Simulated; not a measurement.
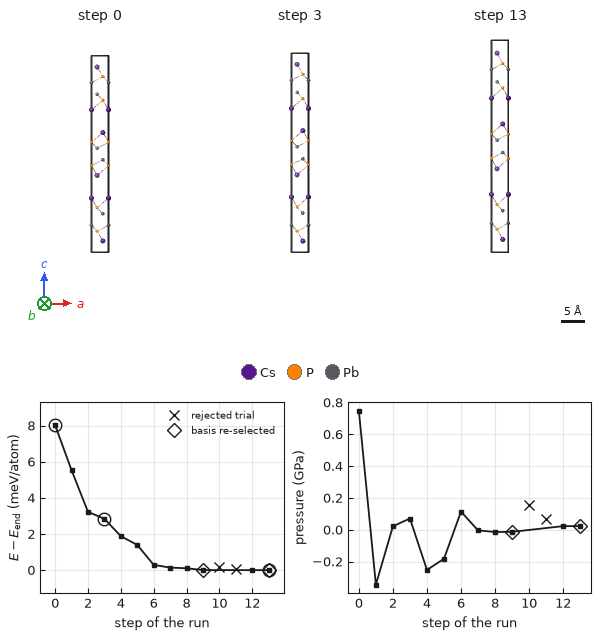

Frames of a relaxation of a crystal of CsPPb (built on the YOF-166 type type), marked on the history of the run. The picture is a ball-and-stick view of the conventional cell (3 times the calculation's cell), seen along the b axis. Lengths and directions refer to the drawn axes.

Method: DFT, r2SCAN+rVV10, plane waves, PAW.

The input:
```yaml
crystal:
  lattice:
    - [2.1469154462, 1.2395222134, 14.2587624229]
    - [-2.1469154462, 1.2395222134, 14.2587624229]
    - [0.0, -2.4790444189, 14.2587624236]
  atoms:
    - { symbol: Cs, position: [0.7244009413, 0.7244009413, 0.7244009413] }
    - { symbol: Cs, position: [0.2755990587, 0.2755990587, 0.2755990587] }
    - { symbol: P, position: [0.5596231685, 0.5596231685, 0.5596231685] }
    - { symbol: P, position: [0.4403768315, 0.4403768315, 0.4403768315] }
    - { symbol: Pb, position: [0.1371836955, 0.1371836955, 0.1371836955] }
    - { symbol: Pb, position: [0.8628163045, 0.8628163045, 0.8628163045] }
kpoints:
  mp_grid: { grid: [6, 6, 6] }
hamiltonian:
  xc: r2scan
  dispersion: rvv10
scf:
  occupations: { method: fermi_dirac, width: 0.03 }
relax:
  f_tol: 0.01
  cell: {}
  max_steps: 120
output:
  write_density: true
  write_potential: true
  elf: true
  volumetric_format: npy
```

Launched with:
```bash
dft run input.yaml --threads 2 --pin off --max-ram 20275MiB --backend cpu --events-out ev --progress --plain --runs-dir out
```

> Describe the path.

Over 9 accepted moves (13 points after the start) the energy falls by 8.0 meV per atom. The largest force component goes from 0.25 to 0.0079 eV/Å. The pressure goes from 0.75 to 0.02 GPa. The line search rejected the trial steps at points 10, 11 of the run, counted from 0. At 2 points the geometry stayed and the basis and grid were re-selected for the new cell (energy shift of 0.1 meV per atom at most each time). The largest moves relative to the cell, 0.13 Å, are those of Cs1 and Cs2. Cs2 goes along −c. Largest moves by element: Cs 0.13 Å, P 0.09 Å, Pb 0.01 Å. Cell: a = b 4.294 → 4.257 Å (−0.9 %), c 42.776 → 46.111 Å (+7.8 %). Volume +6.0 %. Some distances before and after: Cs1–P4 3.255 → 3.320 Å, P3–Pb6 2.794 → 2.784 Å. Bond angles that change, for instance: Cs1–P4–Cs1 82.5° → 79.7°, P3–Cs2–P3 82.5° → 79.7°. The space group stays R-3m (No. 166). Cost: 5.7 min on 2 threads of AMD EPYC 7R13 Processor (Zen 3), with other jobs on the host, peak memory 1.5 GiB. Energy changes below include the shifts from bases selected anew. From step 0 to 3: Cs atoms move most (0.09 Å), volume +0.8 %, energy −5.2 meV per atom. From step 3 to 13: Cs atoms move most (0.22 Å), volume +5.1 %, energy −2.8 meV per atom.

```json
{"step": "0", "E − E(0), meV/atom": "0.00", "largest force component, eV/Å": "0.2466", "pressure, GPa": "0.75", "volume, Å³/atom": "37.945", "note": ""}
{"step": "1", "E − E(0), meV/atom": "-2.50", "largest force component, eV/Å": "0.2228", "pressure, GPa": "-0.34", "volume, Å³/atom": "38.264", "note": ""}
{"step": "2", "E − E(0), meV/atom": "-4.80", "largest force component, eV/Å": "0.1273", "pressure, GPa": "0.02", "volume, Å³/atom": "38.238", "note": ""}
{"step": "3", "E − E(0), meV/atom": "-5.19", "largest force component, eV/Å": "0.1094", "pressure, GPa": "0.07", "volume, Å³/atom": "38.248", "note": ""}
{"step": "4", "E − E(0), meV/atom": "-6.15", "largest force component, eV/Å": "0.0246", "pressure, GPa": "-0.25", "volume, Å³/atom": "39.491", "note": ""}
{"step": "5", "E − E(0), meV/atom": "-6.63", "largest force component, eV/Å": "0.0209", "pressure, GPa": "-0.18", "volume, Å³/atom": "39.459", "note": ""}
{"step": "6", "E − E(0), meV/atom": "-7.74", "largest force component, eV/Å": "0.0664", "pressure, GPa": "0.11", "volume, Å³/atom": "39.988", "note": ""}
{"step": "7", "E − E(0), meV/atom": "-7.89", "largest force component, eV/Å": "0.0228", "pressure, GPa": "0.00", "volume, Å³/atom": "40.401", "note": ""}
{"step": "8", "E − E(0), meV/atom": "-7.92", "largest force component, eV/Å": "0.0099", "pressure, GPa": "-0.01", "volume, Å³/atom": "40.204", "note": ""}
{"step": "9", "E − E(0), meV/atom": "-8.02", "largest force component, eV/Å": "0.0101", "pressure, GPa": "-0.01", "volume, Å³/atom": "40.204", "note": "same geometry, new basis"}
{"step": "10", "E − E(0), meV/atom": "-7.86", "largest force component, eV/Å": "0.0507", "pressure, GPa": "0.15", "volume, Å³/atom": "40.204", "note": "rejected"}
{"step": "11", "E − E(0), meV/atom": "-7.99", "largest force component, eV/Å": "0.0350", "pressure, GPa": "0.07", "volume, Å³/atom": "40.204", "note": "rejected"}
{"step": "12", "E − E(0), meV/atom": "-8.03", "largest force component, eV/Å": "0.0079", "pressure, GPa": "0.02", "volume, Å³/atom": "40.204", "note": ""}
{"step": "13", "E − E(0), meV/atom": "-8.03", "largest force component, eV/Å": "0.0079", "pressure, GPa": "0.02", "volume, Å³/atom": "40.204", "note": "same geometry, new basis"}
```
